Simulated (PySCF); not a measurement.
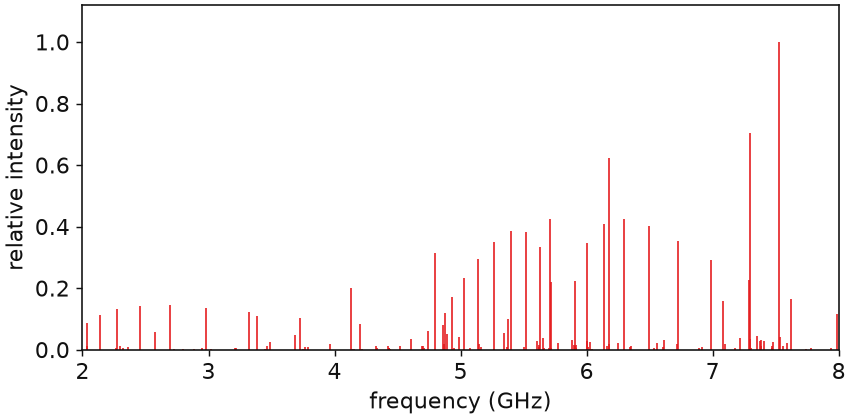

Simulated rotational absorption lines between 2 and 8 GHz at 1.5 K: rigid rotor with the equilibrium constants and dipole of one optimised conformer (PBE0-D3(BJ)/def2-SVP, PySCF 2.14.0), commonest isotopes; no centrifugal distortion, hyperfine structure, internal rotation or nuclear-spin weights; lines within 1 MHz of each other are summed.

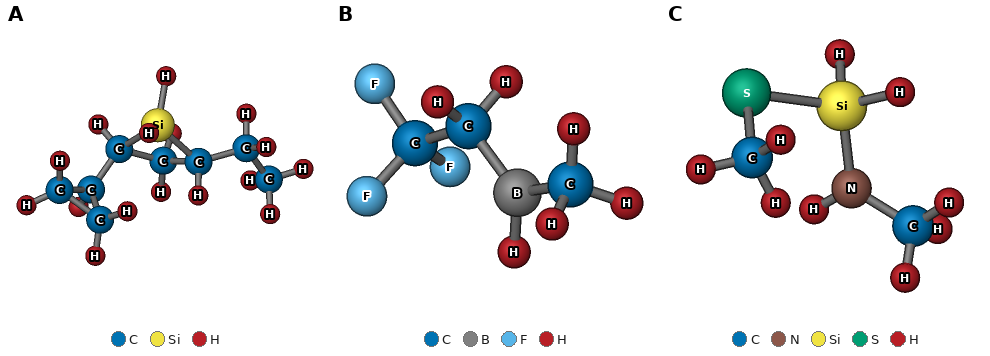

Which molecule gives this spectrum? Choose among the lettered structures.

Structure A, C₈H₁₆Si, SMILES CC[C@@H]1C[C@@H](C2CC2)[SiH2]1. Rotational constants A, B, C = 2.676, 0.7699, 0.7062 GHz, |μa|, |μb|, |μc| = 0.09, 0.53, 0.09 D.

Caveats: coarse grid, loose stop and no frequency check, small forces are noise and the end may be a saddle.

Run times: 3 timed runs behind this (PBE0-D3(BJ)/def2-SVP geometry optimisation; inputs of 13 to 25 atoms) took 2.1 to 8.5 min of wall time each, on one thread of Arm Neoverse N1. The hosts were shared with other jobs.
